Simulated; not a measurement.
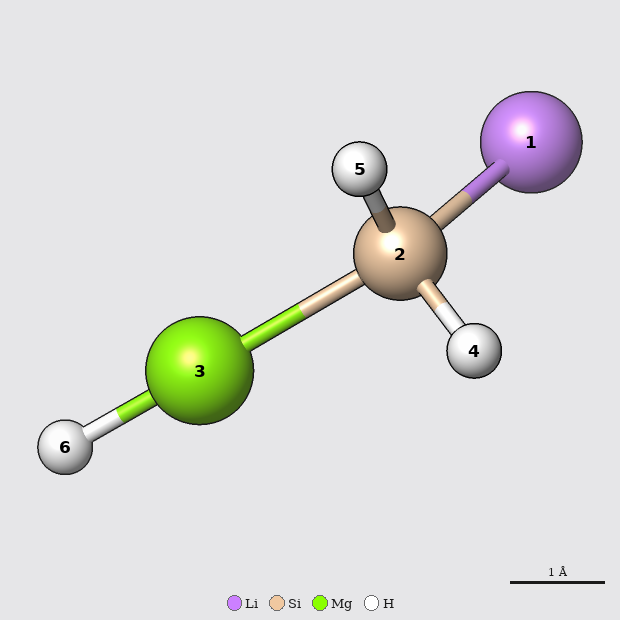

Computed geometry: PBE0-D4/def2-TZVP optimisation. No frequency run is at hand to confirm it as a minimum.

Which atoms are bonded, and how long are the bonds?

| bond | length (Å) |
| --- | --- |
| Li1–Si2 | 2.437 |
| Si2–Mg3 | 2.551 |
| Si2–H4 | 1.513 |
| Si2–H5 | 1.513 |
| Mg3–H6 | 1.725 |

Run time: the PBE0-D4/def2-TZVP run behind this (6 atoms in its input) needed 9 s of wall time on 2 threads of Arm Neoverse V2. The host was shared with other jobs. The program was a development build.
